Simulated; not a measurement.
The calculation's input:

```
crystal:
  periodic: [false, false, false]
  atoms:
    - { symbol: B, position_ang: [0.0, 0.0, 0.0] }
    - { symbol: H, position_ang: [0.0, 0.0, 1.44] }
    - { symbol: H, position_ang: [1.0305, 0.0, -0.595] }
    - { symbol: O, position_ang: [-1.2211, 0.0, -0.705] }
    - { symbol: H, position_ang: [-1.7308, -0.8467, -0.4965] }
    - { symbol: O, position_ang: [0.0, 0.0, 2.75] }
    - { symbol: H, position_ang: [-0.5144, -0.8011, 3.0871] }
magnetization:
  spin_polarized: true
  initial_magnetization: 1
basis:
  gaussian: { orbitals: def2-SVPD }
hamiltonian:
  xc: hf
relax:
  f_tol: 0.15
  max_steps: 25
  restrain:
    - { distance: [1, 5], at: 1.01, k: 30.0 }
    - { distance: [0, 1], at: 2.39, k: 30.0 }
output:
  orbitals: {}
```

Run with:

```sh
dft run input.yaml --threads 2 --pin off --max-ram 3072MiB --backend cpu --events-out ev --progress --plain --runs-dir out
```

The fields are those of the run's last geometry, not of the input's.

Not at a stationary point (largest force 1.3 eV/Å).

All numbers below come from an electronic-structure code, UHF/def2-SVPD.

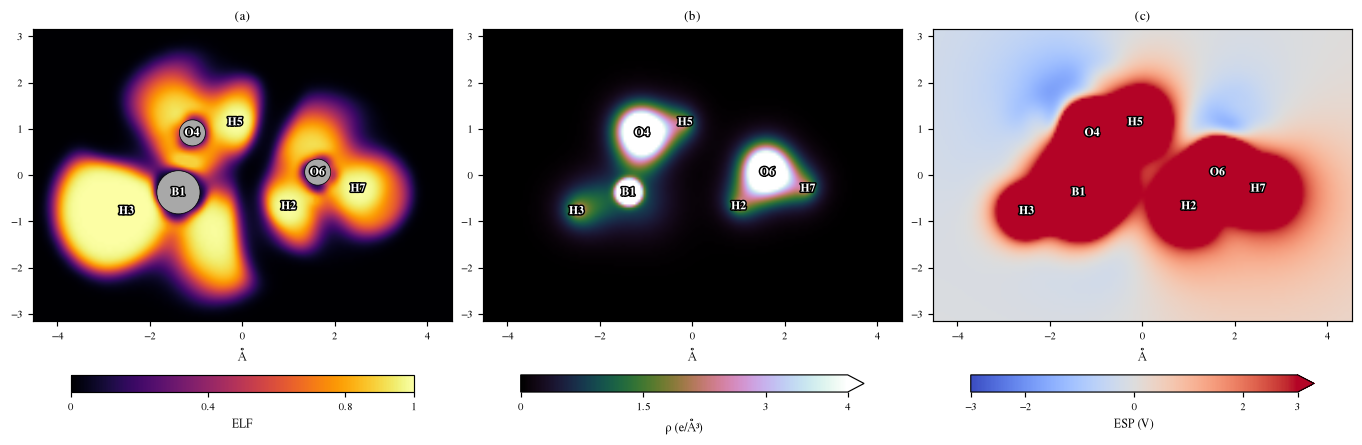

BH2O···H2O (doublet). (a) ELF; (b) total electron density; (c) molecular electrostatic potential on the molecular plane. Grey discs cover the atomic cores in the ELF map.

Read the bonding off the picture.

Atoms in the plane: B, H and O. B1···H2 (2.40 Å): the density falls to about 0.09 e/Å³ on the way; the ELF dips to about 0.05 between them. B–O (1.32 Å): ρ at the midpoint is about 2.4 e/Å³; the ELF peaks at about 0.90 between the atoms; a short, strongly polar bond. O–H (0.94 Å): ρ is about 3.9 e/Å³ halfway; the ELF climbs to about 1 towards the hydrogen, as it does in any bond to H (a covalent bond by its length). B–H (1.20 Å): the density is about 1.2 e/Å³ at the midpoint; the ELF climbs to about 1 towards the hydrogen: an ordinary covalent bond to hydrogen. The ELF also peaks beside B1, O6 and O4, away from the bonds: non-bonding electrons, paired or unpaired. Outside the dense part of the complex the potential is most negative (−1.7 V) near O4.

Timing: the run behind this (7 atoms in its input) needed 12 s of wall time on 2 threads of Arm Neoverse V2, with a peak memory of 0.16 GiB. The host was shared, and the program was a development build.
